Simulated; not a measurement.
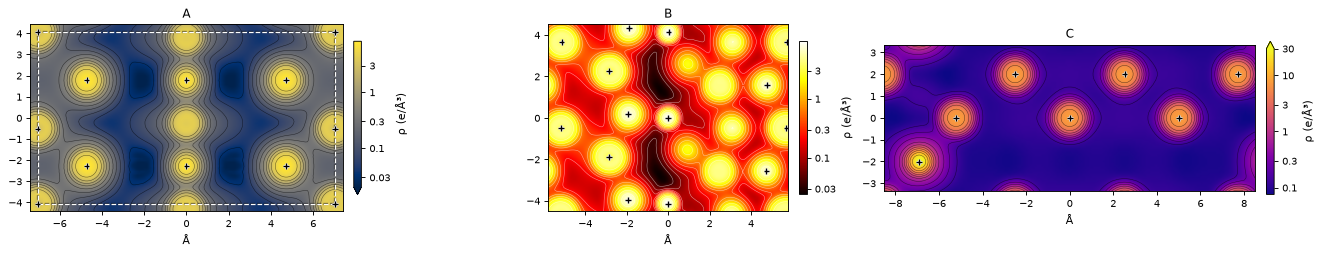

The valence pseudo-density of 3 systems, each on a plane through atoms (crosses mark nuclei in the plane).

All numbers below come from DFT PBE, scalar-relativistic, plane waves, PAW.

System 1: LiTa3O4, the (110) plane of the conventional cell. Space group P1; a cell that goes back to a database of computed crystals (as listed there, or changed since), not necessarily the ambient phase; a generated structure, not necessarily the stable one.

```
CELL_PARAMETERS angstrom
2.87516 0.00286 -0.00540
-0.08532 2.92224 0.00471
-0.37829 -0.49998 10.85217
ATOMIC_POSITIONS crystal
Li 0.79504 0.98093 0.85975
Ta 0.63427 0.05828 0.38407
Ta 0.34353 0.43958 0.59789
Ta 0.08712 0.51295 0.08630
O 0.85752 0.95505 0.68357
O 0.59522 0.02210 0.14352
O 0.56490 0.48902 0.94878
O 0.12240 0.54209 0.29610
```

System 2: Sc6As, the (110) plane of the conventional cell. Space group P-3m1; a generated structure, not necessarily the stable one; spin-polarised.

```xyz
7
Lattice="3.4793 0.0000 0.0000 -1.7397 3.0132 0.0000 0.0000 0.0000 16.3380" Properties=species:S:1:pos:R:3 pbc="T T T"
Sc    0.0000    2.0088    6.9111
Sc    1.7397    1.0044    9.4269
Sc    0.0000    2.0088    1.6983
Sc    1.7397    1.0044   14.6397
Sc    0.0000    2.0088   11.9347
Sc    1.7397    1.0044    4.4033
As    0.0000    0.0000    0.0000
```

System 3: Ta2Bi2O, the (011̄) plane of the conventional cell. Space group Cmce; a generated structure, not necessarily the stable one; changed on purpose from its base cell (volume × 0.94, shape and atoms relaxed); computed pressure about 2 GPa in this cell.

> Match each panel to its system.

Panel A is system 3, Ta2Bi2O: the plane holds Ta, Bi and O. Ta–Bi (2.93 Å): ρ is about 0.33 e/Å³ halfway. Panel B is system 1, LiTa3O4: the plane holds Li, Ta and O. Ta–Ta (2.70 Å): ρ at the midpoint is about 0.46 e/Å³. Panel C is system 2, Sc6As: the plane holds Sc and As. Sc–As (2.63 Å): the density is about 0.33 e/Å³ at the midpoint.

Wall times: PBE cell relaxation (7 atoms), 5 min; PBE single point (8 atoms), 5.4 min; PBE fixed-volume relaxation (10 atoms), 5.7 min. They ran on one thread of Intel Xeon at 2.7 GHz. Launch command: `dft run input.yaml --threads 1 --pin off --max-ram 2560MiB --backend cpu --events-out ev --progress --plain --runs-dir out`. Each time covers all that its run computed. The hosts were shared, so the times are rough. The program was a development build.
